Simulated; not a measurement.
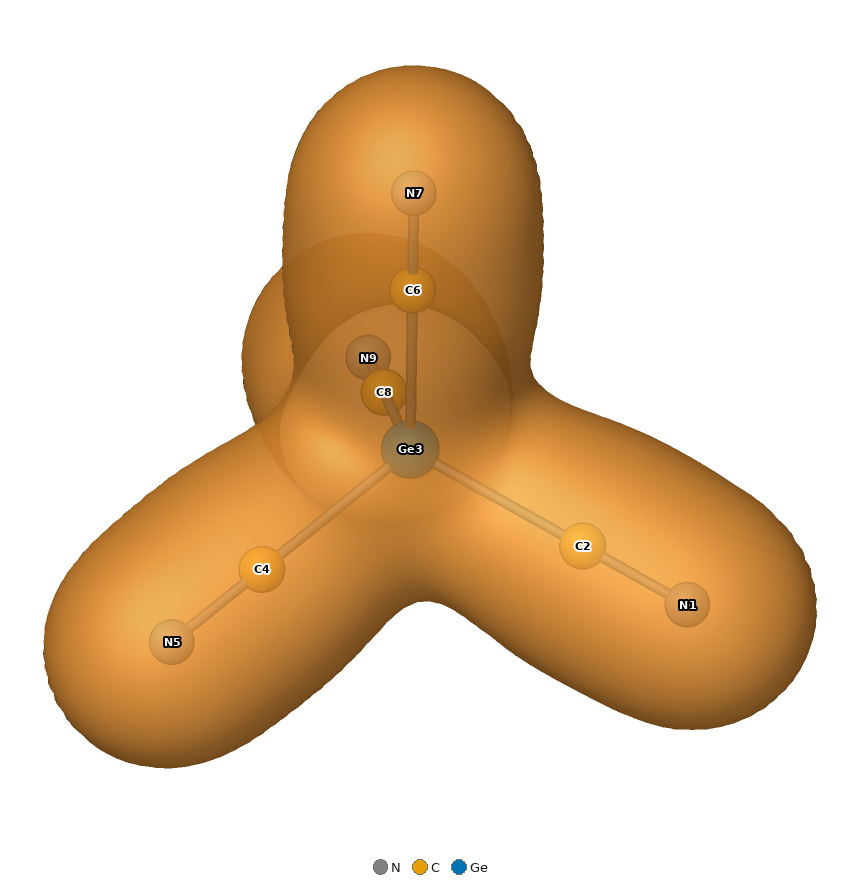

Figure. C₄GeN₄. Isosurface of the total electron density at 0.1 e/Å³ (orange), seen from one side.

Geometry: PBE0-D4/def2-TZVP.

Method: RKS PBE0-D4/def2-TZVPP.

```xyz
9

N     2.7134   -0.2123    1.3857
C     1.6927   -0.1344    0.8617
Ge    0.0100   -0.0053   -0.0018
C    -0.9871   -1.5859    0.3169
N    -1.5924   -2.5444    0.5098
C    -0.9377    1.4880    0.6809
N    -1.5126    2.3939    1.0948
C     0.2718    0.2114   -1.8669
N     0.4306    0.3428   -2.9983
```

Q: How is the density connected at this value?

A: At this value the surface is in one piece. It bridges the sampled C–N (1.15 Å) and C–Ge (1.90 Å) contacts, where the density stays above the isovalue. On the grid the lowest density along these lines, outside the cores, is 3.5 e/Å³ (C–N, 1.15 Å) and 0.91 e/Å³ (C–Ge, 1.90 Å).

Cost: the PBE0-D4/def2-TZVPP single point behind this (9 atoms in its input) took 3.6 s (wall time) on one NVIDIA H100 GPU, with 2 threads of AMD EPYC 7R13. The host and GPU were shared, and the program was a development build.
